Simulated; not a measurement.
# Carriers in InGa7As8 (alloy, x = 0.875, one random ordering in a cell of 16 atoms, cell built by hand)

Aim: where do the bands of InGa7As8 (alloy, x = 0.875, one random ordering in a cell of 16 atoms, cell built by hand) have their extrema, how heavy are electrons and holes, and what Seebeck coefficient follows?

Calculated with an electronic-structure code; DFT r2SCAN, scalar-relativistic, plane waves, PAW; PAW set soft_1.

The structure was built from a prototype and need not be the compound's stable phase.

## 1. The starting structure

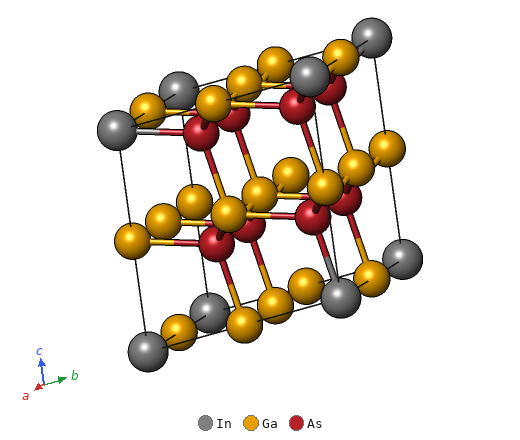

The starting structure, seen slightly off an axis (indium grey, gallium orange, arsenic red). Bonds to atoms that aren't drawn are left out. Some periodic images of atoms are drawn too.

## 2. A first look on a coarse mesh

A coarse mesh with broad smearing shows cheaply whether there is a gap and how far the cell is from rest. The later settings follow from it.

Contents of input.yaml:

```yaml
crystal:
  lattice:
    - [0.0, 5.703625, 5.703625]
    - [5.703625, 0.0, 5.703625]
    - [5.703625, 5.703625, 0.0]
  atoms:
    - { symbol: In, position: [0.0, 0.0, 0.0] }
    - { symbol: Ga, position: [0.0, 0.5, 0.0] }
    - { symbol: Ga, position: [0.5, 0.5, 0.0] }
    - { symbol: Ga, position: [0.5, 0.0, 0.0] }
    - { symbol: Ga, position: [0.0, 0.5, 0.5] }
    - { symbol: Ga, position: [0.0, 0.0, 0.5] }
    - { symbol: Ga, position: [0.5, 0.0, 0.5] }
    - { symbol: Ga, position: [0.5, 0.5, 0.5] }
    - { symbol: As, position: [0.875, 0.375, 0.875] }
    - { symbol: As, position: [0.875, 0.875, 0.875] }
    - { symbol: As, position: [0.375, 0.875, 0.875] }
    - { symbol: As, position: [0.375, 0.375, 0.875] }
    - { symbol: As, position: [0.875, 0.875, 0.375] }
    - { symbol: As, position: [0.875, 0.375, 0.375] }
    - { symbol: As, position: [0.375, 0.375, 0.375] }
    - { symbol: As, position: [0.375, 0.875, 0.375] }
kpoints:
  mp_grid: { grid: [4, 4, 4] }
hamiltonian:
  xc: r2scan
  pseudopotentials: { kind: paw, paw: { folder: soft_1 } }
scf:
  occupations: { method: gaussian, width: 0.1 }
output:
  forces: true
  stress: true
  eigenvalues: true
```

The run is started by

```sh
$ dft run input.yaml --threads 4 --pin off --max-ram 10240MiB --backend cpu --events-out ev --progress --plain --runs-dir out
```

Numbers of over 12 decimals in the logs are rounded to 6 here.

Log:

```text
Engine: dft, x86_64-unknown-linux-gnu
Pseudopotentials: kind: paw
Pseudopotential: In, paw, valence charge 13, recommended cutoff 500 eV (meta_gga), soft_1/In.paw
Pseudopotential: Ga, paw, valence charge 13, recommended cutoff 500 eV (meta_gga), soft_1/Ga.paw
Pseudopotential: As, paw, valence charge 15, recommended cutoff 500 eV (meta_gga), soft_1/As.paw
Functional definition: r2SCAN
  parameter k0 = 0.174
  parameter k1 = 0.065
  parameter a1 = 4.9479
  exchange = r2scan_x(k0 = k0, k1 = k1, a1 = a1)
  correlation = r2scan_c
Crystal: 16 atoms, lattice volume = 371.093 Å³
Basis set: ecut = 500 eV, 9409 PW (Γ), exchange–correlation on 240×240×240 points (64 copies of the dense FFT grid, shifted against one another)
Bands: 135, of which v1, the nominal top of the filled ones, is band 112 counted from 1 (111 counted from 0)
Symmetry: 24 space group operations
Space group: F-43m (ITA 216), of the structure as read, at distance tolerance 7.2e-5 Å
k-points: 8 of 64 (time reversal used)
Non-local potential: In, projectors of the file, l = 0: 2, l = 1: 2, l = 2: 2, l = 3: 1
Non-local potential: Ga, projectors of the file, l = 0: 2, l = 1: 2, l = 2: 3, l = 3: 1
Non-local potential: As, projectors of the file, l = 0: 2, l = 1: 2, l = 2: 3, l = 3: 1
PAW form: soft (Blöchl's): semilocal exchange-correlation on the pseudo side does not see the compensation charge
PAW frozen core: In, regenerated for the run's functional (the file was generated under x = pbe(κ = 0.804, μ = 0.219515), c = pbe(β = 0.066725))
PAW frozen core: Ga, regenerated for the run's functional (the file was generated under x = pbe(κ = 0.804, μ = 0.219515), c = pbe(β = 0.066725))
PAW frozen core: As, regenerated for the run's functional (the file was generated under x = pbe(κ = 0.804, μ = 0.219515), c = pbe(β = 0.066725))
PAW one-centre angular grid: In, 590 points (default); XC on 160 Gauss nodes
PAW one-centre angular grid: Ga, 590 points (default); XC on 160 Gauss nodes
PAW one-centre angular grid: As, 590 points (default); XC on 160 Gauss nodes
Initial density: superposition of atomic densities (chi_scale 0.1, normalization cell, long waves kept (reshape's long-wave potential 0.01 eV rms))
Initial wavefunctions: pseudopotential atomic-orbital guess
Functional: x = r2scan, c = r2scan; τ floored in thin density (d = 2e-4 eV/Å³)
iter 1 solved again at ethr=1.96e-3 eV; its pass at ethr=3.10e-3 eV (dr2=4.40e0 eV) is discarded
SCF iter   1: F=—  HF=-71067.057660 eV  |F-HF|=—  |Δ(HF+E_count)|=         —  Δρ=4.69e-2  dr2=4.41e0  dr2_τ=5.88e-2  ethr=1.96e-3  ⟨swp⟩=1.2  Hψ=5202  notcnv=0
preconditioner: auto → Resta (q_TF=auto, 2.508 Å⁻¹)  ε∞=3.2  [insulator: Δε(μ)=0.660 eV  Ē_g=15.468 eV  σ=0.100 eV  W_gap=1.00  n_scr=112 (ndim 8)  ℏωp=23.1 eV  f_vac=0.001  D(μ)=0.00/eV (n_scr^D=0)  ε∞_Penn≈3.2]
SCF iter   2: F=—  HF=-71067.106424 eV  |F-HF|=—  |Δ(HF+E_count)|=   4.88e-2  Δρ=2.57e-2  dr2=1.52e0  dr2_τ=7.21e-3  ethr=1.96e-3  ⟨swp⟩=2.5  Hψ=1268  notcnv=0
SCF iter   3: F=—  HF=-71067.170500 eV  |F-HF|=—  |Δ(HF+E_count)|=   6.41e-2  Δρ=4.98e-3  dr2=9.47e-2  dr2_τ=1.32e-3  ethr=6.79e-4  ⟨swp⟩=2.9  Hψ=1841  notcnv=0
SCF iter   4: F=—  HF=-71067.084613 eV  |F-HF|=—  |Δ(HF+E_count)|=   8.59e-2  Δρ=2.33e-3  dr2=1.63e-2  dr2_τ=1.31e-4  ethr=4.23e-5  ⟨swp⟩=2.4  Hψ=2003  notcnv=0
SCF iter   5: F=—  HF=-71067.091400 eV  |F-HF|=—  |Δ(HF+E_count)|=   6.79e-3  Δρ=4.97e-4  dr2=6.16e-4  dr2_τ=2.87e-5  ethr=7.27e-6  ⟨swp⟩=2.0  Hψ=1758  notcnv=0
SCF iter   6: F=—  HF=-71067.090766 eV  |F-HF|=—  |Δ(HF+E_count)|=   6.33e-4  Δρ=1.82e-4  dr2=8.89e-5  dr2_τ=2.18e-6  ethr=2.75e-7  ⟨swp⟩=2.0  Hψ=1962  notcnv=0
SCF iter   7: F=—  HF=-71067.090687 eV  |F-HF|=—  |Δ(HF+E_count)|=   7.97e-5  Δρ=7.10e-5  dr2=1.33e-5  dr2_τ=2.19e-7  ethr=3.97e-8  ⟨swp⟩=2.0  Hψ=1802  notcnv=0
SCF iter   8: F=—  HF=-71067.090705 eV  |F-HF|=—  |Δ(HF+E_count)|=   1.79e-5  Δρ=1.48e-5  dr2=6.34e-7  dr2_τ=1.23e-8  ethr=5.92e-9  ⟨swp⟩=2.0  Hψ=1642  notcnv=0
SCF iter   9: F=-71067.090705 eV  HF=-71067.090705 eV  |F-HF|=5.84e-8  |Δ(HF+E_count)|=   4.18e-7  Δρ=4.09e-6  dr2=5.61e-8  dr2_τ=1.32e-9  ethr=4.46e-11  ⟨swp⟩=7.4  Hψ=4899  notcnv=0
SCF 1 converged in 9 iterations: F = -71067.090705 eV  dr2 = 5.61e-8
  greatest PAW one-centre occupation: 0.999 electrons in one spin orbital (limit 2), on the As atom at site 15 (counted from 0), in its partial waves of l = 2
SCF converged after 9 iterations
Free energy (F): -71067.090705 eV
Harris-Foulkes:  -71067.090705 eV  (|F-HF|=5.84e-8)
Internal energy: -71067.090705 eV  (E = F + TS)
E sigma→0 (E₀):  -71067.090705 eV
Fermi energy:    8.079876 eV
--- Per-component energies (eV) ---
  E_band       = -2703.613256
  E_kinetic    = 1780.982420
  E_local      = -29134.438100  (includes V_loc(G=0)·N_el)
  E_nonlocal   = -3455.032772
  E_hartree    = 16700.484221
  E_xc         = -1063.407720
  E_vxc        = -1125.627086  (∫ρ·V_xc dr)
  E_paw        = -34479.571852  (= ΣΔE_a)
  E_vpaw       = -4231.065166  (= ΣTr[D̂ρ^β])
  E_aug_tail   = 0.000307  (compensation charges beyond the density's cutoff)
  E_vtau       = 60.592515  (kinetic-family band-sum trace: ∫τ·v_τ [+ j·A + Jᵃ·Aᵃ] dr)
  E_ewald      = -21400.842147
  E_core_change = -15.265062  (= ΣΔE_core)
  E_smearing   = -0.000000  (= −TS)
  E_closure    = 0.000000  (closes the sum)
  Σ components = -71067.090705   (vs F -71067.090705, Δ=0.00e0)
--- Forces (eV/Å), atoms counted from 1 ---
  atom   1  In    -0.00000000     0.00000000     0.00000000
  atom   2  Ga    -0.00000000    -0.10087276    -0.00000000
  atom   3  Ga    -0.00000000    -0.00000000     0.10087276
  atom   4  Ga    -0.10087276     0.00000000     0.00000000
  atom   5  Ga     0.10087276     0.00000000     0.00000000
  atom   6  Ga    -0.00000000     0.00000000    -0.10087276
  atom   7  Ga    -0.00000000     0.10087276    -0.00000000
  atom   8  Ga    -0.00000000    -0.00000000    -0.00000000
  atom   9  As     0.92294499    -0.92294499     0.92294499
  atom  10  As    -0.92294499    -0.92294499    -0.92294499
  atom  11  As    -0.92294499     0.92294499     0.92294499
  atom  12  As     0.00013586     0.00013586    -0.00013586
  atom  13  As     0.92294499     0.92294499    -0.92294499
  atom  14  As    -0.00013586     0.00013586     0.00013586
  atom  15  As    -0.00013586    -0.00013586    -0.00013586
  atom  16  As     0.00013586    -0.00013586     0.00013586
  max |Σ_I F_I| component: 8.11e-16 eV/Å
--- Stress (GPa, compression-positive) ---
        1.130601      -0.000000      -0.000000
       -0.000000       1.130601       0.000000
       -0.000000       0.000000       1.130601
  P = ⅓ Tr σ = 1.1306 GPa (11.306 kbar)
--- Band table (eV; the first three rows and the last of 8) ---
  k-point 0: bands = [... 108 lower, 6.5526, 7.6712, 7.6712, 7.6712, 8.4753, 8.9094, 8.9094, 8.9094, ... 19 higher]
  k-point 1: bands = [... 108 lower, 6.6290, 6.6290, 7.4344, 7.4344, 9.0912, 9.5061, 9.6577, 9.6577, ... 19 higher]
  k-point 2: bands = [... 108 lower, 6.9402, 6.9402, 7.0223, 7.0223, 9.3492, 9.4954, 10.1287, 10.1287, ... 19 higher]
  k-point 7: bands = [... 108 lower, 6.3338, 6.3427, 6.3449, 6.4171, 10.9249, 10.9266, 10.9417, 11.0763, ... 19 higher]
```

Wall time 65 s (4 threads of Intel Xeon at 2.50GHz (Skylake/Cascade Lake), shared host); peak memory 2.2 GiB.

The column dr2 measures how far the density is from self-consistency, as an energy; F and HF (Harris–Foulkes) agree once it is small.

Numbers from this step:

| Item | Value |
| --- | --- |
| free energy | -71067.0907 eV |
| pressure | 1.131 GPa |
| energy per atom | -4441.6932 eV |
| volume per atom | 23.19 Å³/atom |
| VBM k | 0, 0, 0 |
| CBM k | 0, 0, 0 |
| gap on the ground-state mesh | 0.8040 eV |
| direct gap on the ground-state mesh | 0.8040 eV |

Force by atom:

```
atom  x (eV/Å)  y (eV/Å)  z (eV/Å)  size
 In1      0.00      0.00      0.00  0.00
 Ga2      0.00     -0.10      0.00  0.10
 Ga3      0.00      0.00      0.10  0.10
 Ga4     -0.10      0.00      0.00  0.10
 Ga5      0.10      0.00      0.00  0.10
 Ga6      0.00      0.00     -0.10  0.10
 Ga7      0.00      0.10      0.00  0.10
 Ga8      0.00      0.00      0.00  0.00
 As9      0.92     -0.92      0.92  1.60
As10     -0.92     -0.92     -0.92  1.60
As11     -0.92      0.92      0.92  1.60
As12      0.00      0.00      0.00  0.00
As13      0.92      0.92     -0.92  1.60
As14      0.00      0.00      0.00  0.00
As15      0.00      0.00      0.00  0.00
As16      0.00      0.00      0.00  0.00
```

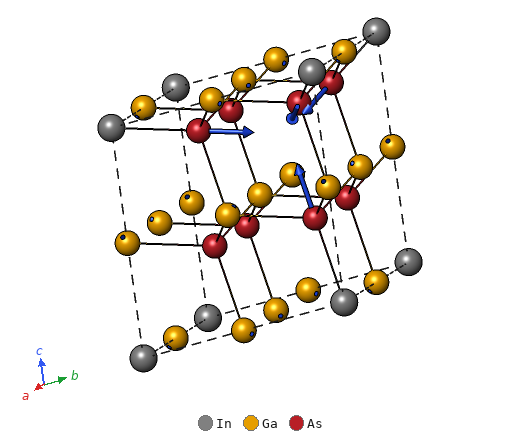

Force as arrows, the longest 1.60 eV/Å. Bonds to atoms that aren't drawn are left out. Some periodic images of atoms are drawn too.

The cell starts compressed (1.1 GPa), and the mesh shows a gap of 0.80 eV.

## 3. Rough relaxation

The start is far from rest, so a rough relaxation on the coarse mesh comes first.

Changes to input.yaml since step 2:

```diff
@@ -33 +33,6 @@
   eigenvalues: true
+relax:
+  adjacent_minimum: "off"
+  f_tol: 0.05
+  max_steps: 80
+  cell: { stress_tol: 0.5 }
```

Log:

```text
[...]
Crystal: 16 atoms, lattice volume = 371.093 Å³
Basis set: ecut = 500 eV, 9409 PW (Γ), exchange–correlation on 240×240×240 points (64 copies of the dense FFT grid, shifted against one another)
Bands: 135, of which v1, the nominal top of the filled ones, is band 112 counted from 1 (111 counted from 0)
Symmetry: 24 space group operations
[...]
k-points: 8 of 64 (time reversal used)
[...]
SCF iter   9: F=-71067.090705 eV  HF=-71067.090705 eV  |F-HF|=5.86e-8  |Δ(HF+E_count)|=   4.18e-7  Δρ=4.10e-6  dr2=5.61e-8  dr2_τ=1.32e-9  ethr=4.46e-11  ⟨swp⟩=7.4  Hψ=4899  notcnv=0
SCF 1 converged in 9 iterations: F = -71067.090705 eV  dr2 = 5.61e-8
[...]
relax step   1: F+E_penalty+E_count = -71067.09070507 eV  Δ(F+E_penalty+E_count) = +0.000e0 eV  max|allowed force component| = 9.229e-1 eV/Å  Δτ_max = 0.0000 Å  P = +1.131 GPa  Ω = 371.093 Å³  (9 SCF iters, dr2 threshold 1.00e-7 eV, accepted)
Crystal: 16 atoms, lattice volume = 377.056 Å³
Basis set: ecut = 500 eV, 9577 PW (Γ), exchange–correlation on 240×240×240 points (64 copies of the dense FFT grid, shifted against one another)
[...]
SCF iter   7: F=-71067.311160 eV  HF=-71067.311160 eV  |F-HF|=1.25e-7  |Δ(HF+E_count)|=   2.66e-6  Δρ=1.59e-5  dr2=1.13e-6  dr2_τ=1.05e-8  ethr=7.14e-10  ⟨swp⟩=6.9  Hψ=4778  notcnv=0
SCF 2 converged in 7 iterations: F = -71067.311160 eV  dr2 = 1.13e-6
[...]
relax step   2: F+E_penalty+E_count = -71067.31115998 eV  Δ(F+E_penalty+E_count) = -2.205e-1 eV  max|allowed force component| = 4.052e-1 eV/Å  Δτ_max = 0.1505 Å  P = -0.465 GPa  Ω = 377.056 Å³  energy of the carried Pulay correction = -1.318e-3 eV  (7 SCF iters, dr2 threshold 1.60e-6 eV, accepted)
Crystal: 16 atoms, lattice volume = 375.428 Å³
Basis set: ecut = 500 eV, 9505 PW (Γ), exchange–correlation on 240×240×240 points (64 copies of the dense FFT grid, shifted against one another)
[...]
SCF iter   6: F=-71067.396278 eV  HF=-71067.396279 eV  |F-HF|=4.96e-7  |Δ(HF+E_count)|=   1.69e-6  Δρ=1.51e-5  dr2=9.80e-7  dr2_τ=1.16e-8  ethr=7.14e-10  ⟨swp⟩=6.8  Hψ=4722  notcnv=0
SCF 3 converged in 6 iterations: F = -71067.396278 eV  dr2 = 9.80e-7
relax step   3: F+E_penalty+E_count = -71067.39627827 eV  Δ(F+E_penalty+E_count) = -8.512e-2 eV  max|allowed force component| = 5.363e-2 eV/Å  Δτ_max = 0.0471 Å  P = -0.110 GPa  Ω = 375.428 Å³  energy of the carried Pulay correction = -9.603e-4 eV  (6 SCF iters, dr2 threshold 1.60e-6 eV, accepted)
[...]
relax step   4: F+E_penalty+E_count = -71067.39827451 eV  Δ(F+E_penalty+E_count) = -1.996e-3 eV  max|allowed force component| = 6.209e-3 eV/Å  Δτ_max = 0.0076 Å  P = -0.005 GPa  Ω = 374.968 Å³  energy of the carried Pulay correction = -8.588e-4 eV  (6 SCF iters, dr2 threshold 1.80e-7 eV, accepted)
[...]
SCF iter   4: F=-71067.399109 eV  HF=-71067.399109 eV  |F-HF|=1.74e-8  |Δ(HF+E_count)|=   1.65e-6  Δρ=1.27e-6  dr2=1.71e-9  dr2_τ=9.07e-10  ethr=6.01e-12  ⟨swp⟩=5.1  Hψ=4161  notcnv=0
SCF 5 converged in 4 iterations: F = -71067.399109 eV  dr2 = 1.71e-9
relax step   5: F+E_penalty+E_count = -71067.39910896 eV  Δ(F+E_penalty+E_count) = -8.344e-4 eV  max|allowed force component| = 6.218e-3 eV/Å  Δτ_max = 0.0000 Å  P = -0.003 GPa  Ω = 374.968 Å³  stress off target by 2.77e-3 GPa  SCF on the basis re-selected at this cell (its energy is not comparable with the rows above)  (4 SCF iters)
basis re-selected at this cell: Δ(F+E_penalty+E_count) = -8.344e-4 eV, ΔP = +0.002 GPa vs the last step (what re-selecting the basis moved, of the pressure what is left beyond the Pulay correction that the steps carried, after the strain that the cell walked since its last selection, with what the two solves' SCF thresholds leave and, on support functions, any second-order correction that the steps lacked; it is no m [...]
SCF converged after 4 iterations
Free energy (F): -71067.399109 eV
[...]
Internal energy: -71067.399109 eV  (E = F + TS)
E sigma→0 (E₀):  -71067.399109 eV
Entropy (-TS):   -0.000000 eV (-0.000 meV/atom)
Fermi energy:    7.888329 eV
[...]
--- Forces (eV/Å), atoms counted from 1 ---
  atom   1  In     0.00000000     0.00000000     0.00000000
  atom   2  Ga    -0.00000000    -0.00548490    -0.00000000
  atom   3  Ga     0.00000000     0.00000000     0.00548490
  atom   4  Ga    -0.00548490     0.00000000     0.00000000
  atom   5  Ga     0.00548490    -0.00000000    -0.00000000
  atom   6  Ga    -0.00000000    -0.00000000    -0.00548490
  atom   7  Ga     0.00000000     0.00548490     0.00000000
  atom   8  Ga    -0.00000000    -0.00000000    -0.00000000
  atom   9  As     0.00621822    -0.00621822     0.00621822
  atom  10  As    -0.00621822    -0.00621822    -0.00621822
  atom  11  As    -0.00621822     0.00621822     0.00621822
  atom  12  As    -0.00168648    -0.00168648     0.00168648
  atom  13  As     0.00621822     0.00621822    -0.00621822
  atom  14  As     0.00168648    -0.00168648    -0.00168648
  atom  15  As     0.00168648     0.00168648     0.00168648
  atom  16  As    -0.00168648     0.00168648    -0.00168648
  max |Σ_I F_I| component: 3.64e-17 eV/Å
--- Stress (GPa, compression-positive) ---
       -0.002773      -0.000000      -0.000000
       -0.000000      -0.002773       0.000000
       -0.000000       0.000000      -0.002773
  P = ⅓ Tr σ = -0.0028 GPa (-0.028 kbar)
--- Band table (eV; the first three rows and the last of 8) ---
  k-point 0: bands = [... 108 lower, 6.5157, 7.5384, 7.5384, 7.5384, 8.2229, 8.7582, 8.7582, 8.7582, ... 19 higher]
  k-point 1: bands = [... 108 lower, 6.5266, 6.5266, 7.3187, 7.3187, 8.8986, 9.2773, 9.5354, 9.5354, ... 19 higher]
  k-point 2: bands = [... 108 lower, 6.7665, 6.7665, 6.9672, 6.9672, 9.1137, 9.3396, 9.9087, 9.9428, ... 19 higher]
  k-point 7: bands = [... 108 lower, 6.1462, 6.1912, 6.3529, 6.3612, 10.6641, 10.7333, 10.8143, 10.8621, ... 19 higher]
--- Relaxed structure (4 steps of the walk, 4 accepted, 1 SCFs on fresh bases) ---
  F+E_penalty+E_count = -71067.39910896 eV   max|allowed force component| = 6.218e-3 eV/Å   (the final SCF, on the basis selected at the relaxed cell)
  cell:  # Å, volume = 374.9677 Å³
    - [0, 5.723407, 5.723407]
    - [5.723407, 0, 5.723407]
    - [5.723407, 5.723407, 0]
  atoms:
    - { symbol: In, position: [-1.1212340838974926e-19, 1.3439958224201783e-19, -1.1152937708702626e-19] }
    - { symbol: Ga, position: [-4.177492497550728e-5, 0.500042, -4.177492497553503e-5] }
    - { symbol: Ga, position: [0.500042, 0.500042, -4.177492497553503e-5] }
    - { symbol: Ga, position: [0.500042, -4.177492497550728e-5, -4.177492497553503e-5] }
    - { symbol: Ga, position: [-4.177492497550728e-5, 0.500042, 0.500042] }
    - { symbol: Ga, position: [-4.1774924975530574e-5, -4.1774924975530574e-5, 0.500042] }
    - { symbol: Ga, position: [0.500042, -4.177492497550728e-5, 0.500042] }
    - { symbol: Ga, position: [0.500000, 0.500000, 0.500000] }
    - { symbol: As, position: [0.870152, 0.389543, 0.870152] }
    - { symbol: As, position: [0.870152, 0.870152, 0.870152] }
    - { symbol: As, position: [0.389543, 0.870152, 0.870152] }
    - { symbol: As, position: [0.374982, 0.374982, 0.875053] }
    - { symbol: As, position: [0.870152, 0.870152, 0.389543] }
    - { symbol: As, position: [0.875053, 0.374982, 0.374982] }
    - { symbol: As, position: [0.374982, 0.374982, 0.374982] }
    - { symbol: As, position: [0.374982, 0.875053, 0.374982] }
```

Elapsed: 5 min, on 4 threads; peak memory 2.2 GiB.

Step by step:

```
step  energy less that of the first step (eV)  largest force component (eV/Å)  pressure (GPa)  volume (Å³)
   1                                   0.0000                          0.9229            1.13       371.09
   2                                  -0.2205                          0.4052           -0.46       377.06
   3                                  -0.3056                          0.0536           -0.11       375.43
   4                                  -0.3076                          0.0062            0.00       374.97
  5*                                  -0.3084                          0.0062            0.00       374.97
```

Relaxation steps marked * repeat the geometry before them on a plane-wave basis chosen anew for their cell, so energy and pressure can jump there.

Forces are held to the 24 operations that the run works with; a distortion that breaks them can't arise in this run.

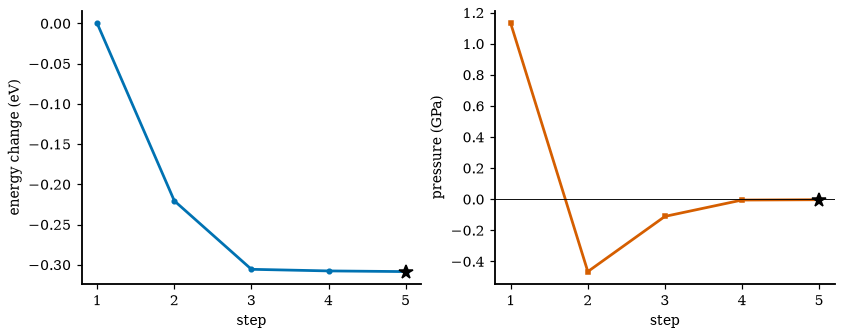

Energy and pressure along the relaxation. Stars mark steps on a basis chosen anew.

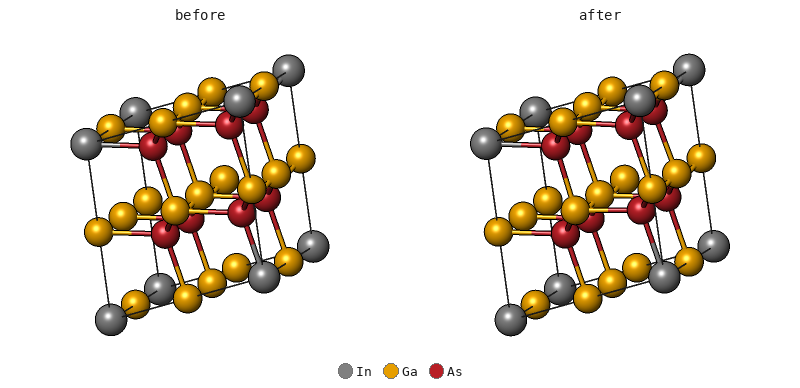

Before and after, at one scale. Bonds to atoms that aren't drawn are left out.

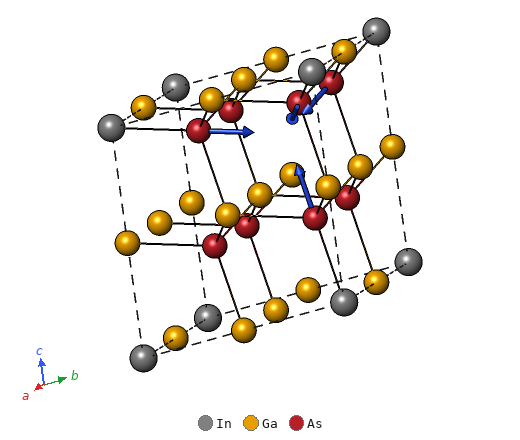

Displacements in the relaxation, exaggerated, measured against the changing cell; the longest in the cell stands for 0.10 Å. Bonds to atoms that aren't drawn are left out. Some periodic images of atoms are drawn too.

```
conventional cell, symmetrised  before   after  change
                         a (Å)  11.407  11.447  +0.3 %
                         b (Å)  11.407  11.447  +0.3 %
                         c (Å)  11.407  11.447  +0.3 %
              volume (Å³/atom)   23.19   23.44  +1.0 %
```

The atoms that moved most (Å, as changes of fractional coordinates times the final cell):

```
atom      dx      dy      dz  length
As10  -0.055  -0.055  -0.055   0.096
As13   0.055   0.055  -0.055   0.096
 As9   0.055  -0.055   0.055   0.096
As11  -0.055   0.055   0.055   0.096
```

Numbers from this step:

- free energy: -71067.3991 eV
- pressure: -0.002773 GPa
- energy per atom: -4441.7124 eV
- volume per atom: 23.44 Å³/atom
- gap on the ground-state mesh: 0.6845 eV
- direct gap on the ground-state mesh: 0.6845 eV

The relaxation ends with a largest force component of 0.0062 eV/Å and a pressure of 0.00 GPa.

[end of part 1 of 3]

[Launcher and loader lines and one remark on files are left out of these logs.]

[Logs are printed without paths, hosts, clocks, repeated set-up lines and the standing remarks that a program may print on its own settings, such as how far it seeks lower states.]

[Hosts, paths, dates, database ids (printed as entryN), source tags and the programs' standing remarks are cut or masked in the printed files.]
